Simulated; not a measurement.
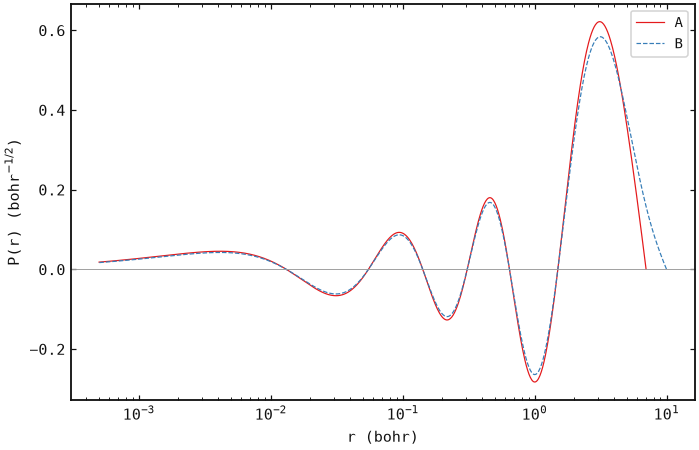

The neutral fermium atom in [Rn] 5f12 7s2 (high spin) was computed in two surroundings: the hard spherical wall at 10 bohr; the hard spherical wall at 7 bohr. The calculation used the in-house radial solver at this level: scalar-relativistic Kohn-Sham, LDA (Slater exchange, VWN5 correlation), spin-polarised, spherical densities, finite nucleus.

The plot shows P(r) = r R(r) of the 7s up orbital in both runs (large components where relativistic).

**Assign A and B.**

A is the hard spherical wall at 7 bohr (⟨r⟩ = 3.44 bohr, eigenvalue −3.34 eV); B is the hard spherical wall at 10 bohr (⟨r⟩ = 3.74 bohr, eigenvalue −4.21 eV). The tighter surroundings squeeze the orbital.

Time and hardware: of two timed runs behind this, the shorter took 0.34 s of wall time and the longer 0.35 s, on one thread (processor not recorded).
